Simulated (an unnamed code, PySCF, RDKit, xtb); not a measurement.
# Solving C2H3ClF2Si, step by step, part 3 of 3

Only the formula C2H3ClF2Si is given. Aim: find the structure of lowest free energy at 298.15 K, then its properties.

xtb, the unnamed code and PySCF; isolated molecules.

**16. Electronic excitations (TD-B3LYP/def2-SVPD)**

An in-house driver calls PySCF's response routines at TD-B3LYP/def2-SVPD; it has no typed input.

Output:

```text
coarse grid: 9456 points
cycle   1  E = -1026.9468172982  dE =  5.413e-01  |g| = 7.379e-01  |ddm| = 4.381e+00
cycle   2  E = -1026.8206330926  dE =  1.262e-01  |g| = 1.165e+00  |ddm| = 2.130e+00
cycle   3  E = -1027.0471897482  dE = -2.266e-01  |g| = 9.989e-02  |ddm| = 1.161e+00
cycle   4  E = -1027.0493592629  dE = -2.170e-03  |g| = 2.951e-02  |ddm| = 1.617e-01
cycle   5  E = -1027.0495290320  dE = -1.698e-04  |g| = 1.433e-02  |ddm| = 4.055e-02
cycle   6  E = -1027.0495818593  dE = -5.283e-05  |g| = 2.625e-03  |ddm| = 1.782e-02
cycle   7  E = -1027.0495837348  dE = -1.875e-06  |g| = 5.137e-04  |ddm| = 4.322e-03
final grid: 85416 points
cycle   8  E = -1027.1691981388  dE = -1.561e-05  |g| = 4.560e-03  |ddm| = 4.978e-02
cycle   9  E = -1027.1691947027  dE =  3.436e-06  |g| = 6.069e-03  |ddm| = 1.181e-02
cycle  10  E = -1027.1692031014  dE = -8.399e-06  |g| = 5.914e-04  |ddm| = 6.513e-03
cycle  11  E = -1027.1692031623  dE = -6.095e-08  |g| = 1.130e-04  |ddm| = 6.772e-04
cycle  12  E = -1027.1692031650  dE = -2.715e-09  |g| = 2.953e-05  |ddm| = 1.746e-04
cycle  13  E = -1027.1692031652  dE = -1.987e-10  |g| = 1.038e-05  |ddm| = 5.359e-05
converged SCF energy = -1027.1692031652

Static polarisability (au): isotropic 61.062, principal 51.247 53.660 78.280

Singlet excitations
state   eV       nm        f      main configurations
  1   6.7198    184.5   0.07090   H-1->L 0.66, H->L 0.18, H-3->L 0.13
  2   7.1241    174.0   0.20154   H->L 0.45, H-2->L 0.31, H-3->L 0.17
  3   7.1861    172.5   0.05916   H-2->L 0.62, H-3->L 0.20, H->L 0.15
  4   7.5298    164.7   0.10524   H-3->L 0.47, H-1->L 0.27, H->L 0.17
  5   7.6203    162.7   0.02759   H->L+1 0.92
  6   7.9707    155.5   0.01304   H->L+2 0.90
  7   8.4971    145.9   0.05023   H-1->L+1 0.57, H-2->L+1 0.32
  8   8.5244    145.4   0.05253   H-2->L+1 0.58, H-1->L+1 0.36

Triplet excitations (Tamm-Dancoff, eV): 4.2516 6.2145 7.0691
```

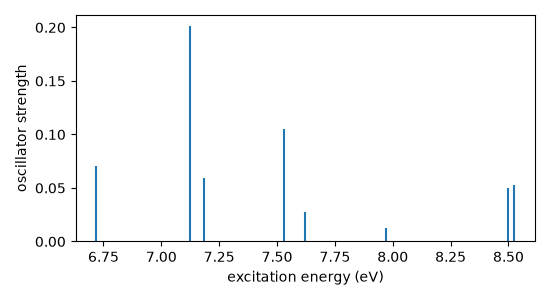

Vertical excitations as sticks.

The roots found:

| excited state | energy (eV) | strength |
| --- | --- | --- |
| 1 | 6.720 | 0.0709 |
| 2 | 7.124 | 0.2015 |
| 3 | 7.186 | 0.0592 |
| 4 | 7.530 | 0.1052 |
| 5 | 7.620 | 0.0276 |
| 6 | 7.971 | 0.0130 |
| 7 | 8.497 | 0.0502 |
| 8 | 8.524 | 0.0525 |

**17. NMR shieldings (GIAO PBE0/pcSseg-1)**

An in-house driver calls PySCF's response routines at GIAO PBE0/pcSseg-1; it has no typed input.

Output:

```text
coarse grid: 9456 points
cycle   1  E = -1026.8068794874  dE =  5.788e-01  |g| = 7.462e-01  |ddm| = 2.821e+00
cycle   2  E = -1026.7241906542  dE =  8.269e-02  |g| = 1.083e+00  |ddm| = 1.150e+00
cycle   3  E = -1026.9023203797  dE = -1.781e-01  |g| = 8.052e-02  |ddm| = 6.629e-01
cycle   4  E = -1026.9036146427  dE = -1.294e-03  |g| = 2.928e-02  |ddm| = 8.464e-02
cycle   5  E = -1026.9037751326  dE = -1.605e-04  |g| = 1.237e-02  |ddm| = 2.483e-02
cycle   6  E = -1026.9038125840  dE = -3.745e-05  |g| = 2.210e-03  |ddm| = 1.027e-02
cycle   7  E = -1026.9038137985  dE = -1.214e-06  |g| = 5.281e-04  |ddm| = 2.148e-03
final grid: 85416 points
cycle   8  E = -1026.9488492291  dE = -2.568e-05  |g| = 5.278e-03  |ddm| = 1.348e-02
cycle   9  E = -1026.9488483587  dE =  8.704e-07  |g| = 5.292e-03  |ddm| = 7.903e-03
cycle  10  E = -1026.9488556641  dE = -7.305e-06  |g| = 5.671e-04  |ddm| = 4.390e-03
cycle  11  E = -1026.9488557091  dE = -4.499e-08  |g| = 2.757e-04  |ddm| = 5.593e-04
cycle  12  E = -1026.9488557265  dE = -1.743e-08  |g| = 4.456e-05  |ddm| = 2.029e-04
cycle  13  E = -1026.9488557268  dE = -3.429e-10  |g| = 2.285e-05  |ddm| = 4.334e-05
converged SCF energy = -1026.9488557268

GIAO shielding tensors (ppm)
atom      isotropic    diamagn.    paramagn.     s11        s22        s33       span
  0 C       32.970     251.988    -219.018    -98.228     26.838    170.301    268.529
  1 C       51.640     263.042    -211.402    -63.481     50.520    167.880    231.361
  2 Cl     875.054    1148.005    -272.952    769.414    811.029   1044.718    275.304
  3 F      297.835     471.231    -173.396    243.447    288.463    361.594    118.147
  4 F      316.511     464.264    -147.752    254.214    318.985    376.334    122.120
  5 Si     382.079     875.898    -493.819    359.619    380.511    406.108     46.490
  6 H       24.829      27.410      -2.581     20.617     23.780     30.091      9.474
  7 H       24.757      30.164      -5.407     21.686     24.310     28.277      6.591
  8 H       25.355      36.762     -11.407     23.712     24.509     27.844      4.133
```

Isotropic shieldings (absolute, not shifts):

| atoms | shielding (ppm) |
| --- | --- |
| C1 | 33.0 |
| C2 | 51.6 |
| Cl3 | 875.1 |
| F4 | 297.8 |
| F5 | 316.5 |
| Si6 | 382.1 |
| H7 | 24.83 |
| H8 | 24.76 |
| H9 | 25.36 |

**18. The cation at the same geometry (PBE0/def2-SVPD)**

File input.yaml:

```yaml
crystal:
  periodic: [false, false, false]
  atoms:
    - symbol: C
      position_ang: [-1.112374, -0.941244, 2.897628]
    - symbol: C
      position_ang: [-1.007641, -0.097722, 1.861956]
    - symbol: Cl
      position_ang: [-2.675300, 2.486637, 0.867655]
    - symbol: F
      position_ang: [0.132911, 2.519970, 1.773305]
    - symbol: F
      position_ang: [-1.604341, 2.027256, 3.606893]
    - symbol: Si
      position_ang: [-1.214532, 1.715129, 2.086470]
    - symbol: H
      position_ang: [-1.327112, -0.591780, 3.904760]
    - symbol: H
      position_ang: [-0.989865, -2.016328, 2.780907]
    - symbol: H
      position_ang: [-0.795000, -0.492257, 0.868688]
basis:
  gaussian: {orbitals: def2-SVPD}
total_charge: 1
magnetization: {spin_polarized: true, initial_magnetization: 1}
hamiltonian: {xc: pbe0}
```

Launch:

```bash
$ dft run input.yaml --threads 2 --pin off --max-ram 4350MiB --events-out events.jsonl --progress --plain --runs-dir runs
```

Output, cut to the lines that bear on the results:

```text
Warning: RAYON_NUM_THREADS=2 ignored (pool sized by the plan → 2); use --threads N
[... 2 set-up lines as earlier in the session ...]
[...]
1431 factors; their error is unknown
[...]
mean field -27923.60671158 eV, -1026.1736193502 hartree, gradient 2.6e-5 eV, S^2 0.755615; 4 other end points of the search recorded, 0 dependent functions left out
reference -27923.60675196 eV, -1026.1736208342 hartree; 32, 31 occupied and 129, 130 virtual orbitals, 1431 factors
Total energy: -27923.60675196 eV, -1026.1736208342 hartree
```

It took 7.5 s on 2 threads of Intel Xeon 6975P-C (Granite Rapids), shared host; peak memory 0.61 GiB.

Difference from the parent: 11.01 eV.

**19. The anion at the same geometry (PBE0/def2-SVPD)**

File input.yaml:

```yaml
crystal:
  periodic: [false, false, false]
  atoms:
    - {symbol: C, position_ang: [-1.112374, -0.941244, 2.897628]}
    - {symbol: C, position_ang: [-1.007641, -0.097722, 1.861956]}
    - {symbol: Cl, position_ang: [-2.675300, 2.486637, 0.867655]}
    - {symbol: F, position_ang: [0.132911, 2.519970, 1.773305]}
    - {symbol: F, position_ang: [-1.604341, 2.027256, 3.606893]}
    - {symbol: Si, position_ang: [-1.214532, 1.715129, 2.086470]}
    - {symbol: H, position_ang: [-1.327112, -0.591780, 3.904760]}
    - {symbol: H, position_ang: [-0.989865, -2.016328, 2.780907]}
    - {symbol: H, position_ang: [-0.795000, -0.492257, 0.868688]}
basis:
  gaussian:
    orbitals: def2-SVPD
total_charge: -1
magnetization:
  spin_polarized: true
  initial_magnetization: 1
hamiltonian:
  xc: pbe0
scf:
  lower_state_search: off
```

Launch:

```bash
$ dft run input.yaml --threads 2 --pin off --max-ram 4350MiB --events-out events.jsonl --progress --plain --runs-dir runs
```

Output, cut to the lines that bear on the results:

```text
Warning: RAYON_NUM_THREADS=2 ignored (pool sized by the plan → 2); use --threads N
[... 2 set-up lines as earlier in the session ...]
[...]
1431 factors; their error is unknown
[...]
mean field -27934.03095358 eV, -1026.5567031778 hartree, gradient 2.2e-6 eV, S^2 0.754125; 0 other end points of the search recorded, 0 dependent functions left out
reference -27934.03099029 eV, -1026.5567045269 hartree; 33, 32 occupied and 128, 129 virtual orbitals, 1431 factors
Total energy: -27934.03099029 eV, -1026.5567045269 hartree
Checks for a lower state left out: stability, starts, cluster_reference, orbital_swaps, neighbouring_geometries, increment
```

Run time: 3.9 s. Hardware: 2 threads of Intel Xeon 6975P-C (Granite Rapids), shared host; peak memory 0.54 GiB.

Parent less the species with the added electron: -0.58 eV. The extra electron isn't bound at this geometry, so the number measures the basis, not the molecule.

**20. The triplet at the same geometry (PBE0/def2-SVPD)**

File input.yaml:

```yaml
crystal:
  periodic: [false, false, false]
  atoms:
    - symbol: C
      position_ang: [-1.112374, -0.941244, 2.897628]
    - symbol: C
      position_ang: [-1.007641, -0.097722, 1.861956]
    - symbol: Cl
      position_ang: [-2.675300, 2.486637, 0.867655]
    - symbol: F
      position_ang: [0.132911, 2.519970, 1.773305]
    - symbol: F
      position_ang: [-1.604341, 2.027256, 3.606893]
    - symbol: Si
      position_ang: [-1.214532, 1.715129, 2.086470]
    - symbol: H
      position_ang: [-1.327112, -0.591780, 3.904760]
    - symbol: H
      position_ang: [-0.989865, -2.016328, 2.780907]
    - symbol: H
      position_ang: [-0.795000, -0.492257, 0.868688]
basis:
  gaussian:
    orbitals: def2-SVPD
magnetization:
  spin_polarized: true
  initial_magnetization: 2
hamiltonian:
  xc: {name: PBE0}
```

Launch:

```bash
$ dft run input.yaml --threads 2 --pin off --max-ram 4350MiB --events-out events.jsonl --progress --plain --runs-dir runs
```

Output, cut to the lines that bear on the results:

```text
Warning: RAYON_NUM_THREADS=2 ignored (pool sized by the plan → 2); use --threads N
[... 2 set-up lines as earlier in the session ...]
[...]
1431 factors; their error is unknown
[...]
mean field -27930.51420956 eV, -1026.4274652187 hartree, gradient 7.6e-5 eV, S^2 2.007312; 0 other end points of the search recorded, 0 dependent functions left out
reference -27930.51424766 eV, -1026.4274666189 hartree; 33, 31 occupied and 128, 130 virtual orbitals, 1431 factors
Total energy: -27930.51424766 eV, -1026.4274666189 hartree
```

Run time: 4.2 s. Hardware: 2 threads of Intel Xeon 6975P-C (Granite Rapids), shared host; peak memory 0.61 GiB.

It lies 4.10 eV above the singlet.

**21. Results**

This closing draws on all 3 parts.

```
                                               quantity                                                                                value
                                 lowest structure found                                                         C=C[Si](F)(F)Cl, singlet, C1
                                          next finalist                                 F[SiH](F)/C=C/Cl, singlet, 35.4 kcal/mol higher in G
              share at equilibrium, among the finalists                                                                              100.0 %
                                                 funnel  113 starts, 85 minima at GFN2-xTB, 9 screening runs, 1 rescued, 3 relaxed, 3 ranked
harmonic wavenumbers, lowest and highest (B3LYP/6-31G*)                                                                     74 and 3239 cm⁻¹
                    rotational constants, same geometry                                                        0.1003, 0.05655, 0.05027 cm⁻¹
                         dipole moment (PBE0/def2-SVPD)                                                                               2.70 D
                           HOMO energy (PBE0/def2-SVPD)                                                                             -8.88 eV
                           LUMO energy (PBE0/def2-SVPD)                                                                             -1.37 eV
                         HOMO–LUMO gap (PBE0/def2-SVPD)                                                                              7.51 eV
                 lowest excitation (TD-B3LYP/def2-SVPD)                                                                  6.72 eV (f = 0.071)
           strongest of the states computed, same level                                                                  7.12 eV (f = 0.202)
    lowest triplet excitation, same level, Tamm-Dancoff                                                                              4.25 eV
                             vertical ionisation energy                                                                             11.01 eV
                             vertical electron affinity                                   -0.58 eV (unbound: the value depends on the basis)
                          vertical triplet less singlet                                                                             +4.10 eV
```

The search ends on `C=C[Si](F)(F)Cl`. The margin of 35.4 kcal/mol over the next finalist is beyond the usual error of the last level; it says nothing of structures that weren't ranked. GFN2-xTB, HF/STO-3G, r2SCAN-D4/def2-SVP, B3LYP/6-31G*, HF/def2-SVP and MP2/def2-SVP already put its bonding pattern lowest among the structures in one piece. The search is not exhaustive (a finite list of starts, one conformer a finalist), so a lower isomer can't be ruled out. Patterns outside the rules of the enumeration were met only by chance. The lowest isomer need not be the one that is made and kept in a bottle, which depends on barriers.
